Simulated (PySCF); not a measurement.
# Run report: CH7GeN, geometry relaxation

The run: geometry relaxation of CH7GeN, SMILES [CH3][GeH2][NH2]. Method and program: PBE0-D3(BJ)/def2-SVP geometry optimisation, gas phase (PySCF 2.14.0).

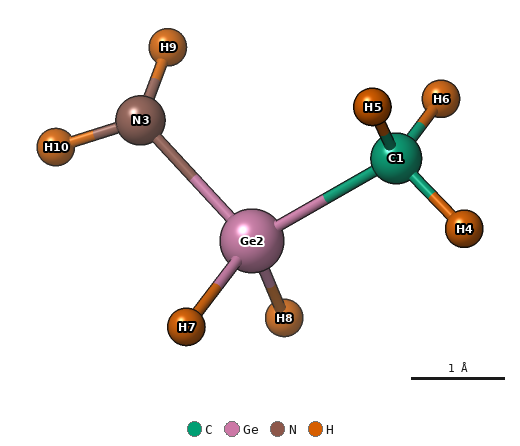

The structure as given in the input (ball-and-stick view, seen at a tilt; atoms are numbered from 1 in the order of the input). Sticks mark near contacts. Bond lengths as drawn: C–Ge 1.95 Å, C–H 1.07 to 1.10 Å, Ge–H 1.51 to 1.53 Å, Ge–N 1.80 Å and H–N 0.99 to 1.02 Å.

## The input
```
{"job": {"xc": "PBE0", "basis": "def2-SVP", "d3": "d3bj", "grid": 1, "shake": 0.01, "kind": "geom"}, "charge": 0, "multiplicity": 1}
C     -1.420190    -0.257010     0.183570
Ge     0.268950     0.656920    -0.153960
N      1.564580    -0.555880     0.164280
H     -2.239170     0.462370     0.077810
H     -1.459580    -0.651920     1.173520
H     -1.600070    -1.041410    -0.526180
H      0.564050     1.779450     0.809120
H      0.337360     1.261030    -1.554720
H      1.499280    -1.437390    -0.279950
H      2.535230    -0.237090     0.085460
```

The first line tells a small driver script what to run in PySCF; the rest is the geometry in Å.

Hardware: 1 CPU thread, shared host.

Launched with:
```bash
OMP_NUM_THREADS=1 python <driver script> task.json out
```

## The program's output
```
step   0  E = -2173.36944962  max force = 0.026196
step   1  E = -2173.37232768  max force = 0.012447
step   2  E = -2173.37312305  max force = 0.003246
step   3  E = -2173.37336534  max force = 0.001258
step   4  E = -2173.37343337  max force = 0.000981
step   5  E = -2173.37346207  max force = 0.000732
step   6  E = -2173.37350311  max force = 0.000897
step   7  E = -2173.37355474  max force = 0.001103
step   8  E = -2173.37359654  max force = 0.001150
step   9  E = -2173.37361207  max force = 0.000594
step  10  E = -2173.37361527  max force = 0.000136
optimisation converged
```

## Trajectory as extended XYZ (Å, eV, eV/Å), 11 frames, from step=0 to step=10
```
10
Properties=species:S:1:pos:R:3:forces:R:3 step=0 energy=-59140.39506
C    -1.4202   -0.2570    0.1836    0.0877   1.3471  -0.5511
Ge    0.2690    0.6569   -0.1540   -0.3854  -0.2371  -0.0535
N     1.5646   -0.5559    0.1643    1.2656   0.5321   0.7148
H    -2.2392    0.4624    0.0778   -0.1772   0.1254  -0.0120
H    -1.4596   -0.6519    1.1735    0.0943  -0.4731   1.1132
H    -1.6001   -1.0414   -0.5262   -0.0397  -0.7488  -0.6400
H     0.5641    1.7794    0.8091   -0.0529   0.5000   0.4537
H     0.3374    1.2610   -1.5547   -0.1726   0.1256  -0.4669
H     1.4993   -1.4374   -0.2799   -0.2039  -1.1330  -0.6230
H     2.5352   -0.2371    0.0855   -0.4160  -0.0382   0.0649
10
Properties=species:S:1:pos:R:3:forces:R:3 step=1 energy=-59140.47337
C    -1.3105   -0.1791    0.3822   -0.0326  -0.3342   0.0989
Ge    0.4020    0.6553   -0.0047    0.1346   0.1448   0.0618
N     1.7895   -0.5568    0.2899   -0.6400   0.0172  -0.1716
H    -2.1223    0.5553    0.2899    0.0008   0.0645  -0.0108
H    -1.3295   -0.5917    1.4069    0.0328   0.0628  -0.1642
H    -1.5135   -0.9985   -0.3301    0.0295   0.0917   0.1054
H     0.6538    1.8487    0.9573    0.0010  -0.1418  -0.1147
H     0.3558    1.2263   -1.4600    0.0507  -0.1033   0.1370
H     1.6228   -1.4507   -0.1786   -0.0302   0.1318   0.0882
H     2.6320   -0.1824   -0.1251    0.4534   0.0665  -0.0302
10
Properties=species:S:1:pos:R:3:forces:R:3 step=2 energy=-59140.49502
C    -1.3048   -0.1862    0.3831   -0.0120  -0.0730   0.0184
Ge    0.3962    0.6715   -0.0122    0.0939  -0.0032   0.0339
N     1.7639   -0.5457    0.2735   -0.0685   0.0769  -0.1669
H    -2.1217    0.5453    0.2968    0.0023   0.0019   0.0014
H    -1.3082   -0.5972    1.4034    0.0225   0.0181  -0.0133
H    -1.5037   -1.0053   -0.3247    0.0085   0.0133   0.0078
H     0.6578    1.8517    0.9454   -0.0035   0.0074  -0.0017
H     0.3623    1.2314   -1.4604   -0.0122  -0.0117  -0.0119
H     1.5866   -1.4396   -0.1844    0.0107   0.0471   0.0232
H     2.6517   -0.1995   -0.0927   -0.0418  -0.0768   0.1091
10
Properties=species:S:1:pos:R:3:forces:R:3 step=3 energy=-59140.50161
C    -1.2953   -0.1903    0.3830   -0.0098   0.0490  -0.0109
Ge    0.3940    0.6871   -0.0215    0.0362  -0.0240   0.0026
N     1.7407   -0.5417    0.2605    0.0429   0.0095  -0.0501
H    -2.1203    0.5332    0.3047   -0.0083  -0.0220   0.0054
H    -1.2801   -0.5996    1.4022    0.0110  -0.0058   0.0340
H    -1.4891   -1.0105   -0.3229   -0.0003  -0.0165  -0.0210
H     0.6572    1.8631    0.9380    0.0027   0.0291   0.0115
H     0.3574    1.2436   -1.4694   -0.0236   0.0126  -0.0258
H     1.5583   -1.4338   -0.1938    0.0084  -0.0085  -0.0104
H     2.6573   -0.2246   -0.0529   -0.0592  -0.0236   0.0647
10
Properties=species:S:1:pos:R:3:forces:R:3 step=4 energy=-59140.50346
C    -1.2910   -0.1903    0.3827   -0.0020   0.0504  -0.0054
Ge    0.3936    0.6945   -0.0289    0.0046  -0.0147  -0.0040
N     1.7289   -0.5428    0.2530    0.0149  -0.0252   0.0010
H    -2.1235    0.5250    0.3113   -0.0063  -0.0145   0.0020
H    -1.2626   -0.5991    1.4022    0.0030  -0.0085   0.0159
H    -1.4820   -1.0120   -0.3226    0.0000  -0.0125  -0.0094
H     0.6582    1.8701    0.9323    0.0097   0.0123  -0.0007
H     0.3495    1.2533   -1.4771   -0.0129   0.0043  -0.0072
H     1.5486   -1.4334   -0.2042    0.0107  -0.0059  -0.0172
H     2.6604   -0.2388   -0.0208   -0.0216   0.0140   0.0249
10
Properties=species:S:1:pos:R:3:forces:R:3 step=5 energy=-59140.50424
C    -1.2906   -0.1888    0.3828    0.0011   0.0222   0.0040
Ge    0.3931    0.6958   -0.0335   -0.0112   0.0012  -0.0007
N     1.7233   -0.5457    0.2498   -0.0180  -0.0376   0.0179
H    -2.1275    0.5215    0.3151   -0.0012  -0.0029  -0.0015
H    -1.2553   -0.5978    1.4027   -0.0018  -0.0048  -0.0020
H    -1.4808   -1.0120   -0.3217    0.0009  -0.0036   0.0018
H     0.6621    1.8715    0.9276    0.0117   0.0013  -0.0071
H     0.3443    1.2566   -1.4815   -0.0040  -0.0044   0.0004
H     1.5505   -1.4330   -0.2165    0.0145   0.0032  -0.0179
H     2.6612   -0.2415    0.0030    0.0080   0.0256   0.0051
10
Properties=species:S:1:pos:R:3:forces:R:3 step=6 energy=-59140.50536
C    -1.2929   -0.1858    0.3838    0.0032  -0.0211   0.0157
Ge    0.3916    0.6938   -0.0393   -0.0241   0.0247   0.0038
N     1.7165   -0.5520    0.2467   -0.0461  -0.0409   0.0280
H    -2.1339    0.5195    0.3195    0.0051   0.0131  -0.0058
H    -1.2503   -0.5947    1.4041   -0.0067   0.0024  -0.0187
H    -1.4833   -1.0118   -0.3183    0.0014   0.0076   0.0114
H     0.6711    1.8698    0.9197    0.0098  -0.0110  -0.0117
H     0.3378    1.2561   -1.4872    0.0053  -0.0152   0.0066
H     1.5632   -1.4302   -0.2432    0.0166   0.0119  -0.0183
H     2.6604   -0.2381    0.0421    0.0356   0.0285  -0.0110
10
Properties=species:S:1:pos:R:3:forces:R:3 step=7 energy=-59140.50676
C    -1.2988   -0.1819    0.3863    0.0035  -0.0567   0.0226
Ge    0.3888    0.6871   -0.0446   -0.0258   0.0384   0.0046
N     1.7102   -0.5619    0.2438   -0.0508  -0.0320   0.0236
H    -2.1407    0.5221    0.3224    0.0098   0.0244  -0.0081
H    -1.2519   -0.5891    1.4074   -0.0097   0.0101  -0.0255
H    -1.4915   -1.0113   -0.3118    0.0012   0.0167   0.0154
H     0.6845    1.8633    0.9097    0.0031  -0.0173  -0.0097
H     0.3316    1.2480   -1.4934    0.0101  -0.0215   0.0089
H     1.5905   -1.4220   -0.2858    0.0133   0.0171  -0.0154
H     2.6573   -0.2277    0.0939    0.0453   0.0209  -0.0164
10
Properties=species:S:1:pos:R:3:forces:R:3 step=8 energy=-59140.50790
C    -1.3070   -0.1786    0.3903    0.0018  -0.0591   0.0188
Ge    0.3856    0.6765   -0.0474   -0.0131   0.0313   0.0014
N     1.7078   -0.5730    0.2410   -0.0277  -0.0108   0.0105
H    -2.1442    0.5306    0.3224    0.0102   0.0225  -0.0065
H    -1.2619   -0.5816    1.4129   -0.0082   0.0126  -0.0174
H    -1.5048   -1.0107   -0.3028   -0.0004   0.0156   0.0108
H     0.6969    1.8523    0.9019   -0.0049  -0.0138  -0.0023
H     0.3277    1.2325   -1.4978    0.0075  -0.0176   0.0057
H     1.6270   -1.4080   -0.3342    0.0042   0.0133  -0.0104
H     2.6530   -0.2136    0.1416    0.0308   0.0061  -0.0106
10
Properties=species:S:1:pos:R:3:forces:R:3 step=9 energy=-59140.50832
C    -1.3124   -0.1780    0.3940    0.0017  -0.0306   0.0065
Ge    0.3838    0.6682   -0.0466    0.0011   0.0110  -0.0011
N     1.7099   -0.5792    0.2387   -0.0016   0.0062   0.0018
H    -2.1425    0.5394    0.3202    0.0055   0.0105  -0.0030
H    -1.2733   -0.5759    1.4183   -0.0035   0.0080  -0.0034
H    -1.5156   -1.0110   -0.2958   -0.0020   0.0063   0.0032
H     0.7003    1.8434    0.9006   -0.0064  -0.0048   0.0031
H     0.3268    1.2189   -1.4985    0.0006  -0.0064   0.0005
H     1.6514   -1.3958   -0.3650   -0.0032   0.0043  -0.0056
H     2.6517   -0.2034    0.1621    0.0079  -0.0046  -0.0019
10
Properties=species:S:1:pos:R:3:forces:R:3 step=10 energy=-59140.50841
C    -1.3132   -0.1791    0.3955    0.0015  -0.0070  -0.0009
Ge    0.3837    0.6661   -0.0453    0.0042   0.0000  -0.0010
N     1.7123   -0.5796    0.2376    0.0067   0.0067  -0.0009
H    -2.1395    0.5425    0.3185    0.0010   0.0018  -0.0009
H    -1.2776   -0.5740    1.4207   -0.0008   0.0030   0.0026
H    -1.5186   -1.0121   -0.2933   -0.0018   0.0000   0.0003
H     0.6974    1.8409    0.9029   -0.0028  -0.0003   0.0031
H     0.3267    1.2148   -1.4975   -0.0024   0.0007  -0.0011
H     1.6554   -1.3918   -0.3722   -0.0030  -0.0004  -0.0025
H     2.6534   -0.2013    0.1610   -0.0026  -0.0046   0.0013
```

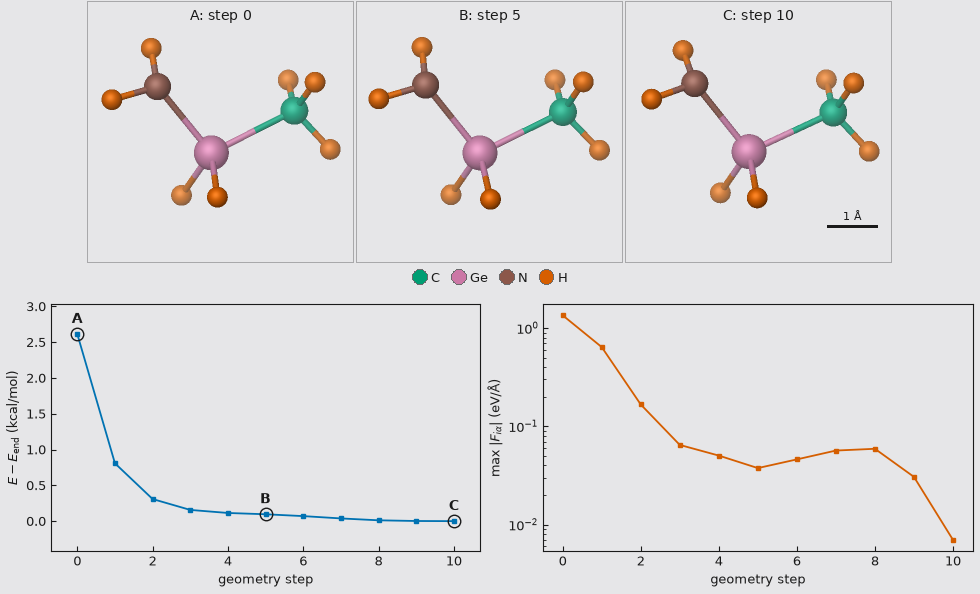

Frames of the relaxation (ball-and-stick view, seen at a tilt) above the curves, on which the letters mark them (steps are counted from 0).

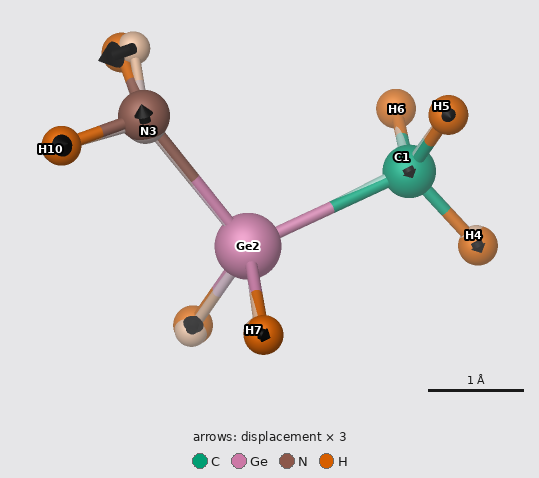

Start (faint) and end (solid) with the displacements as black arrows, magnified 3 times (ball-and-stick view, seen at a tilt). The two geometries are laid on each other by the best rigid fit. Over 10 geometry steps the energy falls by 2.61 kcal/mol. The largest force component goes from 1.3 to 0.007 eV/Å. The atom that moves furthest after the best rigid fit is H9 (0.17 Å). Largest moves by element: H 0.17 Å, N 0.07 Å, C 0.04 Å, Ge 0.03 Å. Among the contacts that change: Ge2–N3 1.803 → 1.843 Å, Ge2–H7 1.508 → 1.542 Å, C1–H5 1.067 → 1.099 Å, N3–H9 0.989 → 1.017 Å. Among the angles that change: Ge2–N3–H9 118.2° → 114.0°, Ge2–N3–H10 117.2° → 113.8°, C1–Ge2–H8 112.5° → 109.5°. (Atoms are counted from 1 in the order of the input.)

## Results in brief

| quantity | value |
| --- | --- |
| outcome | converged |
| total energy | −2173.373615 hartree |
| dipole moment | 0.93 D |
| point group | C1 |
| wall time | 31 s |
| peak memory | 0.4 GiB |

Hardware used: one thread of Arm Neoverse V2. The machine was shared with other jobs.
